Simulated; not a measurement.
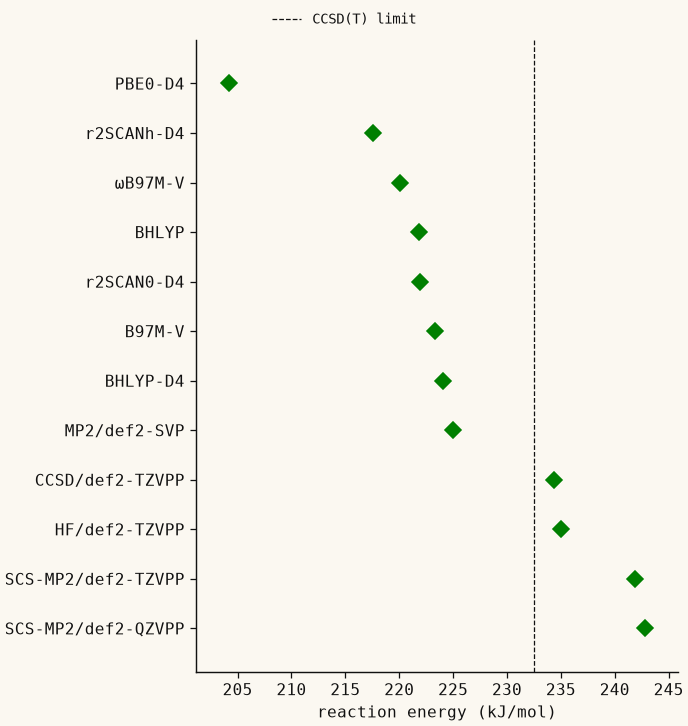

Electronic reaction energy of CH₈Sn₂ ([SnH3][CH2][SnH3]) + CH₃FO₂Si (O[Si]1(F)CO1) → CH₆O₂SiSn (O[Si]1([SnH3])CO1) + CH₅FSn (F[CH2][SnH3]) (SMILES in brackets) at several levels (functionals in def2-TZVPP unless a basis is named), isolated molecules at PBE0-D4 triple-zeta geometries, minima by their frequencies, no zero-point or thermal terms. The line is frozen-core CCSD(T) at the basis limit (MP2 extrapolated from triple and quadruple zeta, plus CCSD(T) less MP2 in a smaller set). No dispersion term is added to BHLYP. The distance of MP2/def2-SVP, CCSD/def2-TZVPP, SCS-MP2/def2-TZVPP and SCS-MP2/def2-QZVPP to the limit includes basis error. Core potentials past Kr.

Question: What range do the values span, the line included?

Answer: From 204.2 kJ/mol (PBE0-D4) to 242.8 kJ/mol (SCS-MP2/def2-QZVPP).

Question: Give the values.

Answer:
```tsv
level	kJ/mol	less CCSD(T) limit
PBE0-D4	204.2	−28.3
r2SCANh-D4	217.6	−14.9
ωB97M-V	220.1	−12.4
BHLYP	221.8	−10.7
r2SCAN0-D4	222.0	−10.6
B97M-V	223.4	−9.2
BHLYP-D4	224.1	−8.4
MP2/def2-SVP	225.0	−7.6
CCSD/def2-TZVPP	234.4	1.9
HF/def2-TZVPP	235.0	2.5
SCS-MP2/def2-TZVPP	241.9	9.4
SCS-MP2/def2-QZVPP	242.8	10.3
CCSD(T) limit	232.5	0.0
```

Caveats: outer-core shells are correlated without core-valence functions, which makes the correlated values less sure; spin-orbit coupling is left out, and with Sn it can shift these values.
